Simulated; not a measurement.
## Run report: Cu, single-point calculation

Cu (1 atom in the cell), set up with DFT, r2SCAN, plane waves, norm-conserving potentials, spin-orbit coupling.

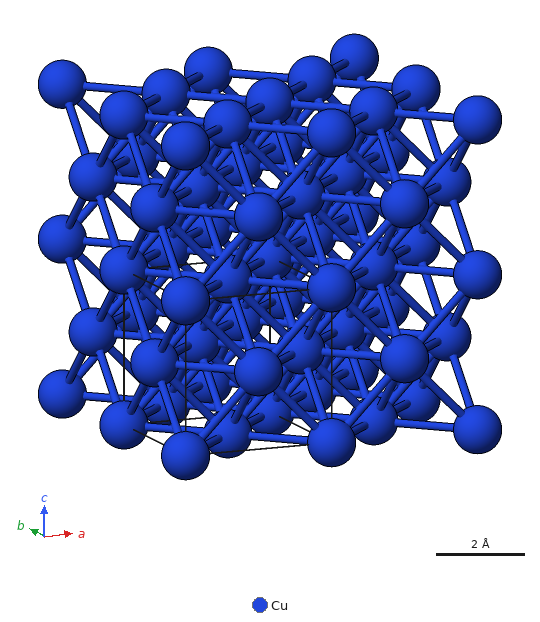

The structure (ball-and-stick view of the cell 4 times as large as that of the calculation, set on its symmetry axes, repeated 2 × 2 × 2, seen slightly off an axis). Near neighbours in the crystal (not all of them lie inside the picture): Cu has 12 Cu at 2.57 Å.

The input
```yaml
crystal:
  lattice:
    - [0.0, 1.8148843201, 1.8148843201]
    - [1.8148843201, 0.0, 1.8148843201]
    - [1.8148843201, 1.8148843201, 0.0]
  atoms:
    - { symbol: Cu, position: [0.0, 0.0, 0.0] }
kpoints:
  mp_grid: { grid: [20, 20, 20] }
  band_path:
    path:
      - [0.0, 0.0, 0.0]
      - [0.5, 0.0, 0.5]
      - [0.625, 0.25, 0.625]
      - [0.375, 0.375, 0.75]
      - [0.0, 0.0, 0.0]
      - [0.5, 0.5, 0.5]
      - [0.5, 0.25, 0.75]
      - [0.5, 0.0, 0.5]
    npoints: 5
scf:
  occupations: { method: fermi_dirac, width: 0.03 }
  max_iter: 50
hamiltonian:
  xc: r2scan
  pseudopotentials: { kind: nc }
output:
  forces: true
  stress: true
  eigenvalues: true
  efg: { contact_densities: true }
magnetization:
  spin_polarized: true
  spin_orbit: true
```

Run on 1 thread of Arm Neoverse V1, 24 GiB of memory available, shared host.

Launched with:
```bash
dft run input.yaml --threads 1 --pin off --max-ram 2048MiB --backend cpu --events-out ev --progress --plain --runs-dir out
```

What the program printed
```
Error: 3 input errors — fix all and re-run
  1. inconsistent input (magnetization.spin_orbit, magnetization.noncollinear): true requires noncollinear: true — spin–orbit coupling acts on 2-spinor wavefunctions; set both flags
  2. inconsistent input (magnetization.spin_orbit, hamiltonian.pseudopotentials.kind): true requires a fully-relativistic hamiltonian.pseudopotentials.kind (nc_fr or paw_fr), or kind: all_electron without datasets and paw, which then solves Dirac's equation on LAPW. paw_fr resolves this project's PAW files (source: dft) by j as it reads them
```

Outcome

```tsv
quantity	value
outcome	refused by the program
space group (tolerance 0.01 Å)	Fm-3m (225)
```

What went wrong

The input was spoiled on purpose: spin-orbit coupling on scalar files (`magnetization` and `hamiltonian.pseudopotentials`). The program refused the input: “3 input errors — fix all and re-run 1. inconsistent input (magnetization.spin_orbit, magnetization.noncollinear): true requires noncollinear: true — spin–orbit coupling acts on 2-spinor wavefunctions; set both flags 2 …”

Run time: the run behind this lasted 0.03 s of wall time on one thread of Arm Neoverse V1. The machine was shared, so the time is rough. The program was a development build.
